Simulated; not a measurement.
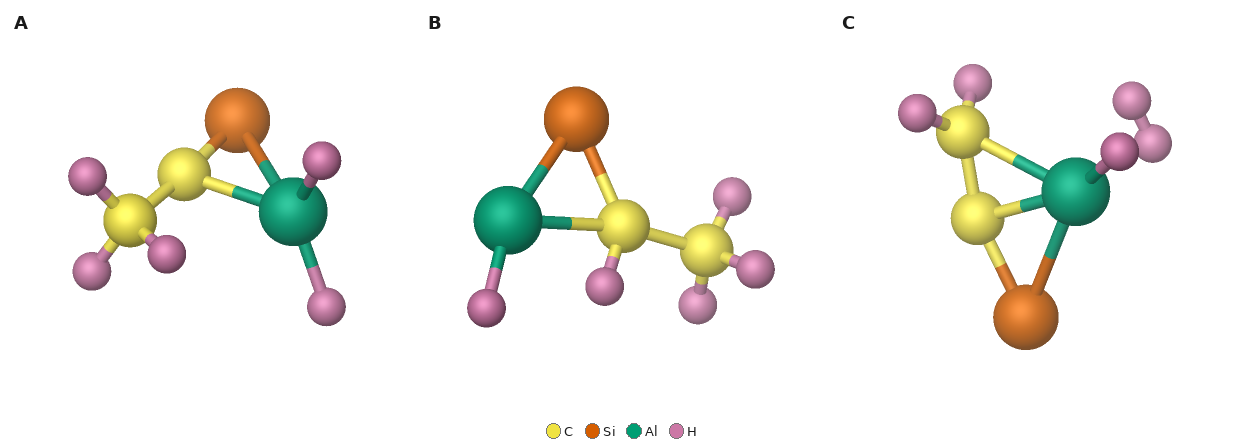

3 stationary structures of one formula. Geometries: PBE0-D4/def2-TZVP. Electronic energies: RHF-CCSD(T) (frozen core)/def2-TZVPP, without zero-point energy. No frequency run is at hand to confirm each as a minimum. Each is one conformer, not always the lowest.

Which structure is the most stable?

Answer. A is lowest; B lies 9.9 kJ/mol above it, C lies 99.7 kJ/mol above it.

Timing: 3 timed runs behind this (CCSD(T)/def2-TZVPP; inputs of 9 atoms) needed 67 to 72 s of wall time each, on 2 threads of Arm Neoverse V1. The hosts were shared with other jobs. The program was a development build.
